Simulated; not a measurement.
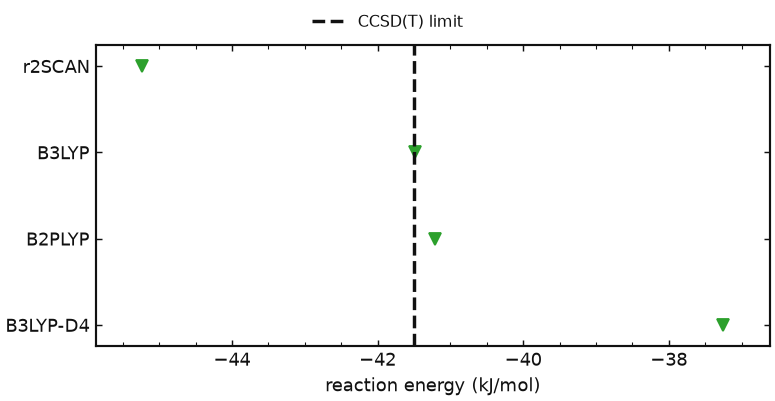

Electronic reaction energy of SnH₄S₄ ([SH][Sn]([SH])([SH])[SH]) + AlH₃SO ([OH][AlH][SH]) → SnH₄S₃ ([SH][SnH]([SH])[SH]) + AlH₃S₂O ([OH][Al]([SH])[SH]) (SMILES in brackets) at several levels (functionals in def2-TZVPP unless a basis is named), isolated molecules at PBE0-D4 triple-zeta geometries, minima by their frequencies, no zero-point or thermal terms. The line is frozen-core CCSD(T) at the basis limit (MP2 extrapolated from triple and quadruple zeta, plus CCSD(T) less MP2 in a smaller set). B2PLYP holds a correlation term that converges slowly with the basis, so part of the distance to the limit is basis error. No dispersion term is added to r2SCAN, B3LYP and B2PLYP. Core potentials past Kr.

Q: What range do the values span, the line included?

A: From −45.2 kJ/mol (r2SCAN) to −37.3 kJ/mol (B3LYP-D4).

Q: Give the values.

A:
| level | kJ/mol | less CCSD(T) limit |
| --- | --- | --- |
| r2SCAN | −45.2 | −3.7 |
| B3LYP | −41.5 | 0.0 |
| B2PLYP | −41.2 | 0.3 |
| B3LYP-D4 | −37.3 | 4.2 |
| CCSD(T) limit | −41.5 | 0.0 |

Known limits of this run: outer-core shells are correlated without core-valence functions, which makes the correlated values less sure; spin-orbit coupling is left out, and with Sn it can shift these values.
